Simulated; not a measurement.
# V2NO2 MXene monolayer in a perpendicular field, part 2 of 3

What dipole does a perpendicular field induce in the V2NO2 MXene monolayer? A positive field points along +c.

Plane-wave DFT, PBE-D3(BJ), built-in PAW.

So far. Step 2 (Relaxation): The lattice constant a goes from 2.941 to 2.885 Å.

**3. Atoms held, field 0**

A sawtooth potential applies the field, turning back in the middle of the vacuum. With the dipole correction the typed value is the field outside the slab. The induced dipole is small, so the SCF threshold is tight.

The cell differs from the one that the last finished run ended in (c 40.172 → 22.320 Å).

File input.yaml:

```yaml
crystal:
  lattice:
    - [2.8847343891, 0.0, 0.0]
    - [-1.4423671946, 2.4982532641, 0.0]
    - [0.0, 0.0, 22.3199339231]
  atoms:
    - { symbol: O, position: [0.3333333333, 0.6666666667, 0.4032270002] }
    - { symbol: V, position: [0.6666666667, 0.3333333333, 0.447987759], spin: 0.13 }
    - { symbol: "N", position: [0.0, 0.0, 0.5] }
    - { symbol: V, position: [0.3333333333, 0.6666666667, 0.552012241], spin: 0.13 }
    - { symbol: O, position: [0.6666666667, 0.3333333333, 0.5967729998] }
magnetization:
  spin_polarized: true
kpoints:
  mp_grid: { grid: [18, 18, 1] }
  band_path:
    path: [[0, 0, 0], [0.5, 0, 0], [0.33333333, 0.33333333, 0], [0, 0, 0]]
    npoints: 16
hamiltonian:
  xc: pbe
  dispersion: d3bj
scf:
  occupations: { method: fermi_dirac, width: 0.02585 }
  convergence: { dr2_threshold: 1.0e-10 }
efield:
  axis: 3
  dipole_correction: true
  ramp_position: 0.97
  ramp_width: 0.06
  amplitude: 0
output:
  dos: { projected: true, e_range: [-6, 5] }
  write_potential: true
  write_density: true
  volumetric_format: npy
  elf: true
```

Launch:

```
$ dft run input.yaml --threads 2 --pin off --max-ram 3072MiB --backend cpu --events-out ev --progress --plain --runs-dir out
```

Numbers of over 12 decimals in the logs are rounded to 6 here.

Log:

```text
[...]
Crystal: 5 atoms, lattice volume = 160.855 Å³
Basis set: ecut = 420 eV, 3111 PW (Γ)
Bands: 27, of which v1, the nominal top of the filled ones, is band 22 counted from 1 (21 counted from 0)
Symmetry: 6 space group operations
k-points: 37 of 324 (time reversal used)
[...]
Starting moments: Σ|m| = 0.26 μB on 2 of 5 sites
[...]
SCF iter   1: F=—  HF=-7356.532892 eV  |F-HF|=—  |Δ(HF+E_count)|=         —  Δρ=6.38e-2 (↑6.38e-2 ↓6.00e-2)  dr2=2.63e1  dr2_m=1.69e-2  M=0.028 μB ∫|m|=0.044 μB  β_m=0.34  ethr=3.10e-3  p=0.000 e·Å  D=1.19e-13 V/Å  ΔV_dip=-0.00 eV  dr2_dipole=1.35e-8  V_vac-E_F(+/−)=7.67/7.67 eV  ⟨swp⟩=10.4  Hψ=11477  notcnv=0
[...]
efield: sawtooth ramp at fractional position 0.9700 (set: `efield.ramp_position`, or a place that a band, a saddle search or an elastic batch's reference lends), width 0.0600; the density the first Hamiltonian is built on has a dipole p = 0.000 e·Å; the dipole correction subtracts the counter field D = 1.19e-13 V/Å, which shifts the + side's vacuum level by -0.00 eV against the − side's; the planar-averaged density in the ramp window peaks in size at 1.6e-6 e/Å³
[...]
SCF iter   2: F=—  HF=-7350.920088 eV  |F-HF|=—  |Δ(HF+E_count)|=    5.61e0  Δρ=3.49e-2 (↑3.49e-2 ↓3.22e-2)  dr2=8.30e0  dr2_m=7.35e-3  M=0.029 μB ∫|m|=0.043 μB  β_m=0.47  ethr=3.10e-3  p=-0.000 e·Å  D=-1.39e-5 V/Å  ΔV_dip=0.00 eV  dr2_dipole=9.48e-9  V_vac-E_F(+/−)=6.98/6.98 eV  ⟨swp⟩=4.0  Hψ=5830  notcnv=0  defer=40
density mixer auto → msr1: a metal under ldos (density of states about μ 1.71 of a free-electron gas's, 14 screened modes)
SCF iter   3: F=—  HF=-7348.350596 eV  |F-HF|=—  |Δ(HF+E_count)|=    2.57e0  Δρ=6.89e-3 (↑6.83e-3 ↓6.89e-3)  dr2=1.75e-1  dr2_m=7.25e-5  M=0.069 μB ∫|m|=0.074 μB  β_m=0.60  ethr=3.10e-3  p=0.000 e·Å  D=1.28e-5 V/Å  ΔV_dip=-0.00 eV  dr2_dipole=3.21e-9  V_vac-E_F(+/−)=6.40/6.40 eV  ⟨swp⟩=4.2  Hψ=5930  notcnv=0  defer=17
[...]
SCF iter  32: F=-7348.475627 eV  HF=-7348.475650 eV  |F-HF|=2.24e-5  |Δ(HF+E_count)|=   8.76e-5  Δρ=2.47e-4 (↑2.47e-4 ↓1.24e-4)  dr2=3.69e-5  dr2_m=4.53e-5  M=-0.004 μB ∫|m|=1.509 μB  ethr=3.42e-12  p=0.000 e·Å  D=1.28e-4 V/Å  ΔV_dip=-0.00 eV  dr2_dipole=3.02e-6  V_vac-E_F(+/−)=6.30/6.30 eV  ⟨swp⟩=4.9  Hψ=16816  notcnv=0
[...]
iteration 32: the SCF's residuals had fallen too slowly under its mixing. It goes on by minimising its free energy, and can end on another state than longer mixing would; under `scf.algorithm: density_mixing` no SCF does so, but by `scf.convergence.dm_fallback`
SCF iter  33: F=—  HF=-7348.475662 eV  |F-HF|=—  |Δ(HF+E_count)|=   1.25e-5  Δρ=7.60e-5 (↑4.32e-5 ↓7.60e-5)  dr2=1.52e-5  dr2_m=2.19e-6  M=-0.002 μB ∫|m|=1.510 μB  ethr=3.42e-12  p=0.000 e·Å  D=9.60e-5 V/Å  ΔV_dip=-0.00 eV  dr2_dipole=1.46e-7  V_vac-E_F(+/−)=6.30/6.30 eV  ⟨swp⟩=3.0  Hψ=22467  notcnv=0
[...]
SCF iter  40: F=-7348.475659 eV  HF=-7348.475659 eV  |F-HF|=2.18e-11  |Δ(HF+E_count)|=  2.73e-12  Δρ=3.25e-8 (↑3.25e-8 ↓2.19e-8)  dr2=3.02e-12  dr2_m=6.16e-13  M=0.000 μB ∫|m|=1.514 μB  ethr=1.00e-12  p=0.000 e·Å  D=1.85e-7 V/Å  ΔV_dip=-0.00 eV  dr2_dipole=3.24e-14  V_vac-E_F(+/−)=6.30/6.30 eV  ⟨swp⟩=1.3  Hψ=4482  notcnv=0
SCF 1 converged in 40 iterations: F = -7348.475659 eV  dr2 = 3.02e-12
[...]
at 14 of the mixer's solves, the last at iteration 31, it left a direction of its history that read negative out of its fit and stepped the other way along it
WARN: the starting moments were not kept: 1 of 2 ended reversed and 1 kept their direction, counting a site from 0.1 of the cell's largest site moment. The largest reversed, site 3 (counted from 0, in the order of the report's site_moments_mub), started with +0.13 μB and closes at -5.5e-1 μB in its sphere. The net magnetisation is 2.7e-7 μB in size, at most 0.1 of the 0.26 μB that the starting moments add up to as ve [...]
[...]
NSCF: frozen V_eff on 49 k-points
efield: sawtooth ramp at fractional position 0.9700 (kept from the solve that this one continues, or follows in the run), width 0.0600; the density the first Hamiltonian is built on has a dipole p = 0.000 e·Å; the dipole correction subtracts the counter field D = 1.85e-7 V/Å, which shifts the + side's vacuum level by -0.00 eV against the − side's; the planar-averaged density in the ramp window peaks in size at 1.3e-6 e/Å³
SCF converged after 40 iterations
Magnetization: 0.0000 μB (21.5000 up, 21.5000 down)
Absolute magnetization: 1.5137 μB (∫|ρ↑−ρ↓|, with the PAW one-centre terms)
[...]
Per-site moments (μB) at R_I (Å): [(0.00876062, 0.801144), (0.554239, 0.801144), (-2.776723538919785e-9, 0.837447), (-0.554238, 0.801144), (-0.0087606, 0.801144)]
Free energy (F): -7348.475659 eV
[...]
Internal energy: -7348.467728 eV  (E = F + TS)
E sigma→0 (E₀):  -7348.471694 eV
Entropy (-TS):   -0.007931 eV (-1.586 meV/atom)
Fermi energy:    -0.422329 eV
Dipole field:    D = -0.000000 V/Å  (p = -0.000000 e·Å, saw-weighted, corrected)
Work function:   Φ+ = 6.2978 eV   Φ− = 6.2978 eV
Levels:          The Fermi level and band energies are counted from a zero that moves with the ramp; work functions are not
[...]
--- Band table (eV; the first three rows and the last of 74) ---
  k-point 0 ↑: bands = [... 18 lower, -2.8348, -2.8348, -1.5562, -1.5562, -0.4833, -0.1380, -0.1380, 1.0841, ... 1 higher]
  k-point 1 ↑: bands = [... 18 lower, -3.0736, -3.0194, -1.4403, -1.3804, -0.5203, -0.1179, -0.0498, 1.0698, ... 1 higher]
  k-point 2 ↑: bands = [... 18 lower, -3.3819, -2.9144, -1.3616, -1.0641, -0.4557, -0.0273, 0.0987, 1.0372, ... 1 higher]
  k-point 36 ↓: bands = [... 18 lower, -4.4545, -4.3733, -0.6713, -0.5864, -0.0365, 0.4472, 0.9082, 1.0539, ... 1 higher]
```

Run time: 55 s. Hardware: 2 threads of AMD EPYC 9R45, shared host; peak memory 0.94 GiB.

The column dr2 measures how far the density is from self-consistency, as an energy; F and HF (Harris–Foulkes) agree once it is small.

Numbers from this step:

```
energy at zero smearing   : -7348.4717 eV
site moments              : 0.008761, 0.5542, -2.78e-9, -0.5542, -0.008761 μB
work function, upper face : 6.298 eV
dipole along the normal   : -7.52e-8 e·Å
```

Running mean over a fixed 2.5 Å (it still follows the layers) of the planar mean; the ramp of the sawtooth is left out. Table of electron's electrostatic potential energy less the Fermi level by z:

```csv
z (Å),electron's electrostatic potential energy less the Fermi level (eV)
4,6.30
6,6.29
8,2.04
10,-11.2
12,-11.7
14,-0.302
16,6.28
18,6.30
```

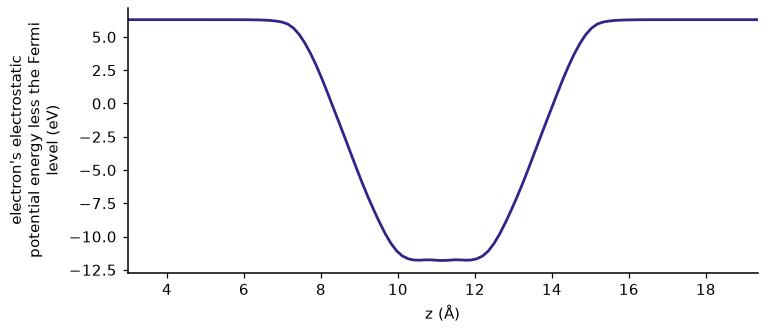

Electron's electrostatic potential energy less the Fermi level, plotted against z.

The density of states has structure finer than the step of the table below, so its rows give means over 0.25 eV, whole bins alone (the curve runs from -6 to 1.8 eV). Peaks (eV: height): total -5.890: 17.1, -4.620: 9.92, 0.260: 10.0, 0.400: 11.4, 0.810: 18.9, 1.220: 15.7, 1.440: 49.5; up = down -5.890: 8.53, -4.620: 4.96, 0.260: 5.00, 0.400: 5.70, 0.810: 9.43, 1.220: 7.86, 1.440: 24.8.

Table of density of states by energy, zero at the Fermi level; means over each step; values in states/eV a cell:

```csv
energy (eV),total,up = down
-5.75,3.90,1.95
-5.50,3.42,1.71
-5.25,2.82,1.41
-5.00,2.13,1.06
-4.75,3.73,1.86
-4.50,7.47,3.74
-4.25,5.04,2.52
-4.00,3.87,1.94
-3.75,3.70,1.85
-3.50,2.52,1.26
-3.25,2.13,1.06
-3.00,0.949,0.475
-2.75,0.889,0.444
-2.50,1.21,0.607
-2.25,0,0
-2.00,0,0
-1.75,0,0
-1.50,0,0
-1.25,1.39,0.693
-1.00,3.63,1.82
-0.75,2.20,1.10
-0.50,1.46,0.730
-0.25,1.37,0.683
0.00,3.85,1.92
0.25,4.85,2.42
0.50,7.05,3.53
0.75,8.01,4.01
1.00,1.73,0.867
1.25,4.92,2.46
1.50,9.29,4.65
```

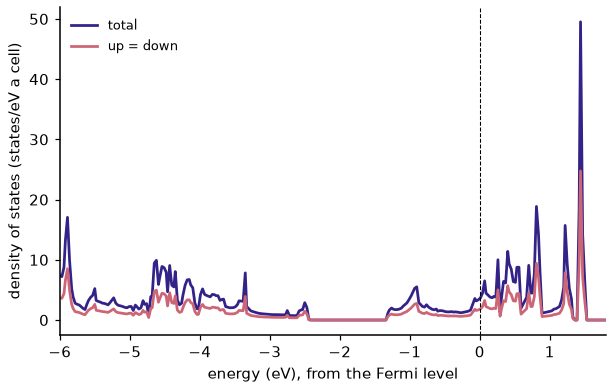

Density of states against energy.

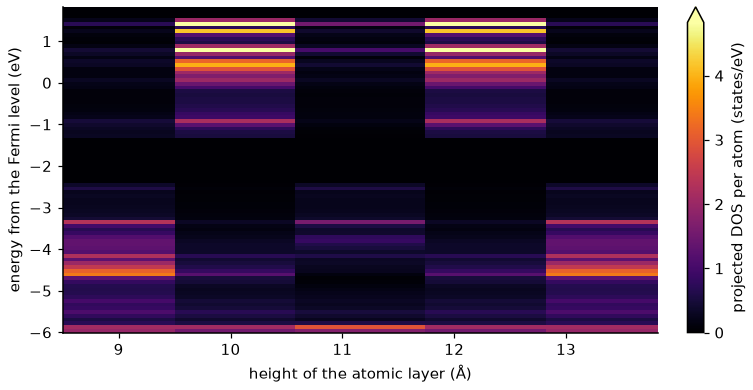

Projected DOS per atom over height of the atomic layer and energy from the Fermi level. Layers: O V N V O from below.

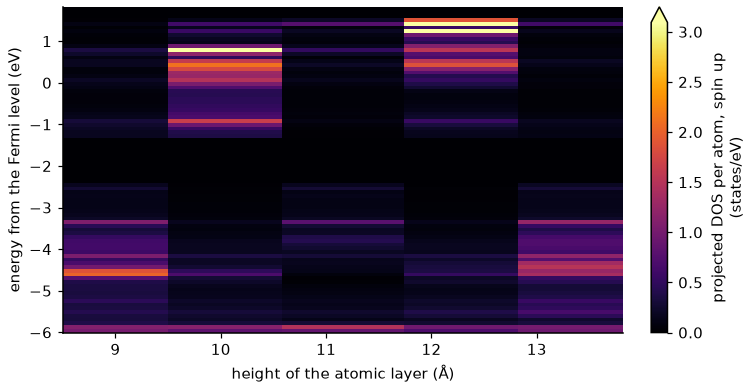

Projected DOS per atom, spin up over height of the atomic layer and energy from the Fermi level. Layers: O V N V O from below.

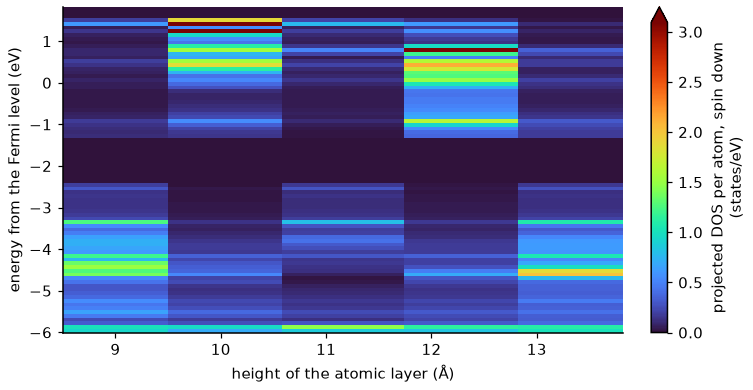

Projected DOS per atom, spin down over height of the atomic layer and energy from the Fermi level. Layers: O V N V O from below.

Deep bands are left out, so band numbers here count from the lowest band kept and differ from the log's. Electronic bands along the path, in eV, zero at the Fermi level; # counts the bands kept:

```csv
point,up #10,up #11,up #12,up #13,down #10,down #11,down #12,down #13
Γ,-1.13,-1.13,-0.06,0.28,-1.13,-1.13,-0.06,0.28
M,-1.34,0.25,0.33,0.82,-1.34,0.25,0.33,0.82
K,-0.25,-0.16,0.39,0.87,-0.25,-0.16,0.39,0.87
Γ,-1.13,-1.13,-0.06,0.28,-1.13,-1.13,-0.06,0.28
```

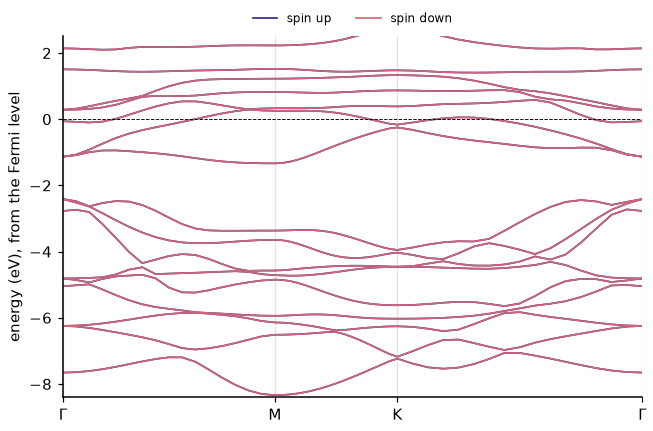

Electronic bands along the path; the two colours are the two spins.

Site moment by atom:

```csv
atom,site moment (μB)
O1,0.009
V2,0.554
N3,0.000
V4,-0.554
O5,-0.009
```

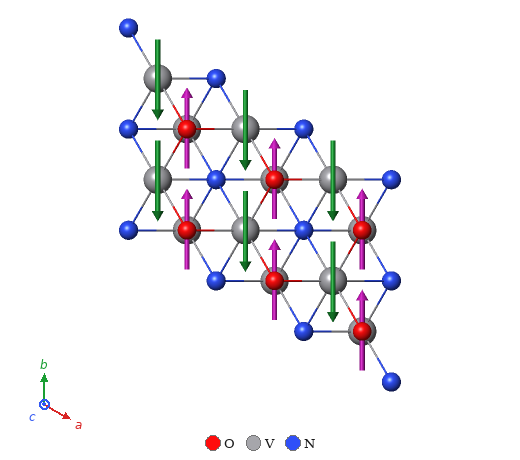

Site moment as arrows, the longest 0.554 μB. Up and down stand for the sign. Arrows give size and sign along the axis of quantisation, drawn up and down the page. The two directions have two colours. 3×2×1 cells are drawn. Some periodic images of atoms are drawn too.

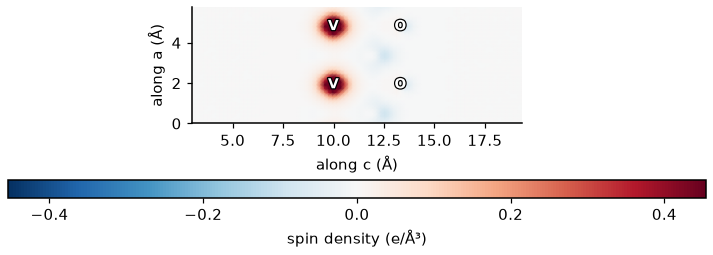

Spin density in the ca plane at fractional y = 0.333, with atoms of V and O within 0.2 Å of it. The far vacuum is left out of the map.

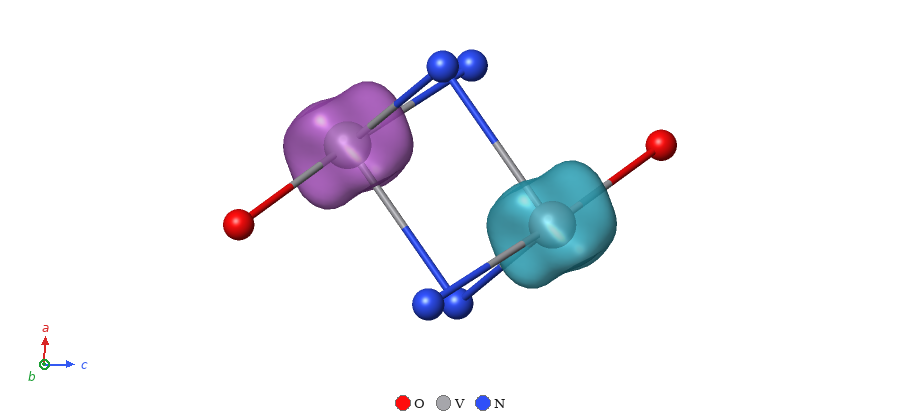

Surfaces of spin density = ±0.2 e/Å³, which hold about 50 % of the integral of its size. The two colours are the two signs.

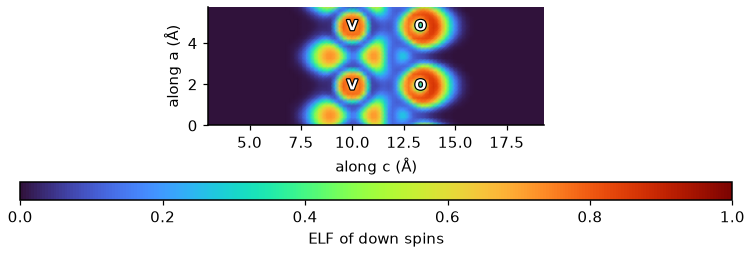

ELF of down spins in the ca plane at fractional y = 0.333, with atoms of V and O within 0.2 Å of it. It is the smooth field of the valence electrons, not physical close to the nuclei. The far vacuum is left out of the map.

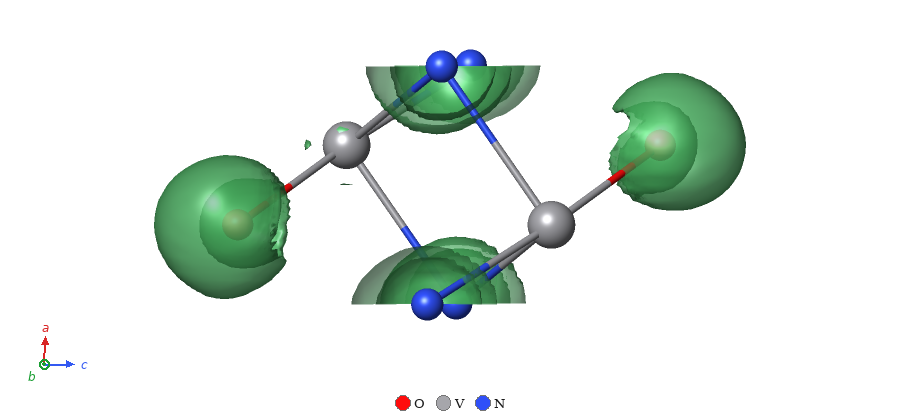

Surface of ELF of down spins = 0.79.

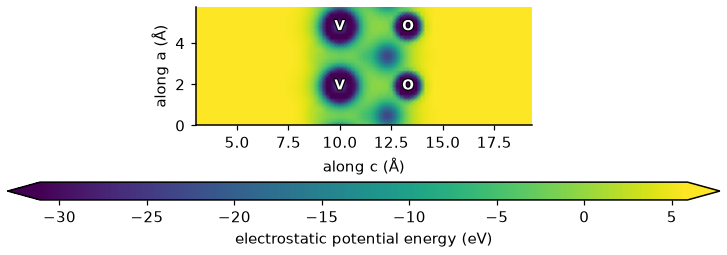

Electrostatic potential energy in the ca plane at fractional y = 0.333, with atoms of V and O within 0.2 Å of it. With pseudopotentials it is smooth inside the atoms' cores, unlike the true potential. The far vacuum is left out of the map.

The work function of the upper face is 6.30 eV.

**4. Single point, field 0.1 V/Å**

Edit input.yaml of step 3 so:

```diff
@@ -29,5 +29,4 @@
   ramp_width: 0.06
-  amplitude: 0
+  amplitude: 0.1
 output:
-  dos: { projected: true, e_range: [-6, 5] }
   write_potential: true
@@ -35,2 +34 @@
   volumetric_format: npy
-  elf: true
```

Log:

```text
[...]
Crystal: 5 atoms, lattice volume = 160.855 Å³
Basis set: ecut = 420 eV, 3111 PW (Γ)
Bands: 27, of which v1, the nominal top of the filled ones, is band 22 counted from 1 (21 counted from 0)
Symmetry: 6 space group operations
k-points: 37 of 324 (time reversal used)
[...]
Starting moments: Σ|m| = 0.26 μB on 2 of 5 sites
[...]
k-point 1 ↑: bands = [... 18 lower, -3.0738, -3.0198, -1.4419, -1.3819, -0.5231, -0.1196, -0.0518, 1.0689, ... 1 higher]
  k-point 2 ↑: bands = [... 18 lower, -3.3823, -2.9145, -1.3633, -1.0656, -0.4581, -0.0291, 0.0963, 1.0363, ... 1 higher]
  k-point 36 ↓: bands = [... 18 lower, -4.4476, -4.3818, -0.6696, -0.5849, -0.0345, 0.4494, 0.9095, 1.0542, ... 1 higher]
[key lines of the parts left out:]
SCF converged after 28 iterations
Magnetization: 0.0070 μB (21.5035 up, 21.4965 down)
Free energy (F): -7348.476736 eV
Fermi energy:    -0.422521 eV
Dipole field:    D = 0.024225 V/Å  (p = 0.021535 e·Å, saw-weighted, corrected)
```

Wall time 22 s (2 threads); peak memory 0.7 GiB; 44 s of CPU time.

The dipole is 0.0215 e·Å.

[end of part 2 of 3]

[Logs are printed without paths, hosts, clocks, repeated set-up lines and the standing remarks that a program may print on its own settings, such as how far it seeks lower states.]

[Hosts, paths, dates, database ids (printed as entryN), source tags and the programs' standing remarks are cut or masked in the printed files.]

[Maps of the electrostatic potential energy from the program leave out the sawtooth potential of an applied field or a dipole correction, so their vacuum need not be flat; planar profiles and work functions include it.]
